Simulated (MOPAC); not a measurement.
# PM3 (COSMO dmso, electric field (0.1, 1, 0.05) V/angstrom) run of C3H4F2O (SMILES CC(F)=C(O)F)

What is the energy change on altering one bond length of C3H4F2O at PM3 (COSMO dmso, electric field (0.1, 1, 0.05) V/angstrom)? 

Program for the calculation: MOPAC 23.2.5.

**1. The system as given**

C3H4F2O has 10 atoms, charge 0, and is taken as a singlet. As SMILES, `CC(F)=C(O)F`. The shape is that of a GFN2-xTB optimisation. This is one conformer, not always the lowest.

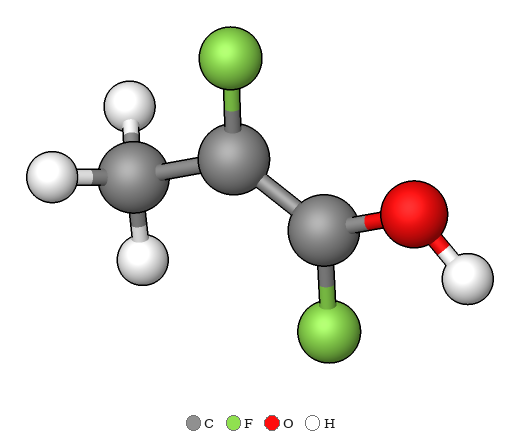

Viewed from a chosen angle; carbon grey, fluorine green, oxygen red, hydrogen white.

**2. Energy and forces at PM3 (COSMO dmso, electric field (0.1, 1, 0.05) V/angstrom)**

File mopac_ase.py:

```python
from ase.calculators.mopac import MOPAC
from ase import Atoms

molecule = Atoms(
    ['C', 'C', 'F', 'C', 'O', 'F', 'H', 'H', 'H', 'H'],
    positions=[
        [-0.669110, -1.012480, 0.874840],
        [0.284180, -0.424370, -0.105830],
        [1.200840, -1.290640, -0.602210],
        [0.319220, 0.835270, -0.530000],
        [1.173560, 1.366150, -1.414540],
        [-0.586060, 1.720270, -0.047830],
        [-0.122620, -1.411450, 1.728690],
        [-1.216280, -1.832720, 0.411740],
        [-1.368700, -0.255780, 1.214250],
        [0.984970, 2.305750, -1.529110],
    ],
)
pm = MOPAC(label="job", method="PM3", task="1SCF GRADIENTS EPS=46.8 FIELD=(0.1,1.0,0.05) AUX(PRECISION=6) THREADS=1", relscf=0.01)
molecule.calc = pm
epot = molecule.get_potential_energy()
print("E =", round(epot, 6), "eV")
print("forces (eV/A):")
for sym, f in zip(molecule.get_chemical_symbols(), molecule.get_forces()):
    print(f"{sym:2s} {f[0]:10.5f} {f[1]:10.5f} {f[2]:10.5f}")
print("dipole (e A):", molecule.get_dipole_moment().round(4))
homo, lumo = pm.get_homo_lumo_levels()
print(f"HOMO {homo:.3f} eV, LUMO {lumo:.3f} eV, gap {lumo - homo:.3f} eV")
print("heat of formation (kcal/mol): %.4f" % (pm.get_final_heat_of_formation() / 0.0433641153))
```

Started as:

```sh
export ASE_MOPAC_COMMAND="mopac PREFIX.mop > /dev/null 2>&1"
python mopac_ase.py
```

The program printed:

```text
E = -5.677022 eV
forces (eV/A):
C     0.36310    0.54684   -0.33954
C     1.24294   -3.44661   -0.11298
F    -0.58375    0.69965    0.34324
C    -1.93079    1.47803    1.25477
O     0.98510    1.56568   -1.17398
F     0.43727    0.60214   -0.50683
H     0.10996   -0.22123    0.29987
H    -0.26865   -0.41558   -0.13251
H    -0.34069    0.09498    0.22820
H    -0.01449   -0.90391    0.13976
dipole (e A): [-0.2775 -0.3092  0.2773]
HOMO -9.906 eV, LUMO 0.216 eV, gap 10.123 eV
heat of formation (kcal/mol): -130.9152
```

The calculator wrote job.mop:

```
PM3 1SCF GRADIENTS EPS=46.8 FIELD=(0.1,1.0,0.05) AUX(PRECISION=6) THREADS=1 DISP RELSCF=0.01 
Title: ASE calculation

 C  -0.66911 1 -1.01248 1 0.87484 1
 C  0.28418 1 -0.42437 1 -0.10583 1
 F  1.20084 1 -1.29064 1 -0.60221 1
 C  0.31922 1 0.83527 1 -0.53 1
 O  1.17356 1 1.36615 1 -1.41454 1
 F  -0.58606 1 1.72027 1 -0.04783 1
 H  -0.12262 1 -1.41145 1 1.72869 1
 H  -1.21628 1 -1.83272 1 0.41174 1
 H  -1.3687 1 -0.25578 1 1.21425 1
 H  0.98497 1 2.30575 1 -1.52911 1
```

Wall time 0.18 s (1 thread of Intel Xeon Platinum 8488C (Sapphire Rapids), shared host).

**3. The distorted shape at the same level**

File mopac_ase.py:

```python
from ase.calculators.mopac import MOPAC
from ase import Atoms

atoms = Atoms(
    ['C', 'C', 'F', 'C', 'O', 'F', 'H', 'H', 'H', 'H'],
    positions=[
        [-0.319635, -1.390484, 0.705290],
        [0.633655, -0.802374, -0.275380],
        [1.550315, -1.668644, -0.771760],
        [0.668695, 0.457266, -0.699550],
        [1.523035, 0.988146, -1.584090],
        [-0.236585, 1.342266, -0.217380],
        [0.226855, -1.789454, 1.559140],
        [-0.866805, -2.210724, 0.242190],
        [-1.368700, -0.255780, 1.214250],
        [1.334445, 1.927746, -1.698660],
    ],
)
calc = MOPAC(label="job", method="PM3", task="1SCF GRADIENTS EPS=46.8 FIELD=(0.1,1.0,0.05) THREADS=1 AUX(PRECISION=6)", relscf=0.01)
atoms.calc = calc
e = atoms.get_potential_energy()
print(f"heat of formation: {e:.6f} eV")
print("forces (eV/A):")
for sym, f in zip(atoms.get_chemical_symbols(), atoms.get_forces()):
    print(f"{sym:2s} {f[0]:10.5f} {f[1]:10.5f} {f[2]:10.5f}")
```

Started as:

```sh
export ASE_MOPAC_COMMAND="mopac PREFIX.mop > /dev/null 2>&1"
python mopac_ase.py
```

The program printed:

```text
heat of formation: -3.603412 eV
forces (eV/A):
C    -2.70538    3.82463    1.12019
C     0.77856   -3.12754    0.18512
F    -0.59603    0.65412    0.36318
C    -1.95771    1.44829    1.27939
O     0.96887    1.55605   -1.15636
F     0.46575    0.57946   -0.52241
H    -0.11044    0.04977    0.41953
H    -0.50940   -0.15463   -0.03635
H     3.67885   -3.92694   -1.79019
H    -0.01307   -0.90322    0.13791
```

The calculator wrote job.mop:

```
PM3 1SCF GRADIENTS EPS=46.8 FIELD=(0.1,1.0,0.05) THREADS=1 AUX(PRECISION=6) DISP RELSCF=0.01 
Title: ASE calculation

 C  -0.319635 1 -1.390484 1 0.70529 1
 C  0.633655 1 -0.802374 1 -0.27538 1
 F  1.550315 1 -1.668644 1 -0.77176 1
 C  0.668695 1 0.457266 1 -0.69955 1
 O  1.523035 1 0.988146 1 -1.58409 1
 F  -0.236585 1 1.342266 1 -0.21738 1
 H  0.226855 1 -1.789454 1 1.55914 1
 H  -0.866805 1 -2.210724 1 0.24219 1
 H  -1.3687 1 -0.25578 1 1.21425 1
 H  1.334445 1 1.927746 1 -1.69866 1
```

It took 0.16 s on 1 thread of Intel Xeon Platinum 8488C (Sapphire Rapids), shared host.

**4. Summary of results**

Level: PM3 (COSMO dmso, electric field (0.1, 1, 0.05) V/angstrom).

```
                                                         quantity            value
                                        first shape: total energy     -58.48752 Eh
                                       first shape: dipole moment           2.40 D
                                       first shape: HOMO–LUMO gap         10.12 eV
           first shape: heat of formation at this unrelaxed shape  -130.9 kcal/mol
                            first shape: largest force on an atom       3.666 eV/Å
                                    distorted shape: total energy     -58.41132 Eh
                                   distorted shape: dipole moment           2.31 D
                                   distorted shape: HOMO–LUMO gap         10.12 eV
       distorted shape: heat of formation at this unrelaxed shape   -83.1 kcal/mol
                        distorted shape: largest force on an atom       5.671 eV/Å
energy change with the C1–H9 bond stretched from 1.085 to 1.627 Å         2.074 eV
```

What this shows: One bond (distorted shape) is far stretched, which a spin-restricted single reference describes badly. With the C1–H9 bond stretched from 1.085 to 1.627 Å the energy rises by 2.07 eV (48 kcal/mol). The first shape isn't relaxed at this level, so the change isn't measured from a minimum. A restricted reference can't describe the breaking bond well at this length. The largest force (first shape) is 3.67 eV/Å: the shape isn't a stationary point for this species at this level.
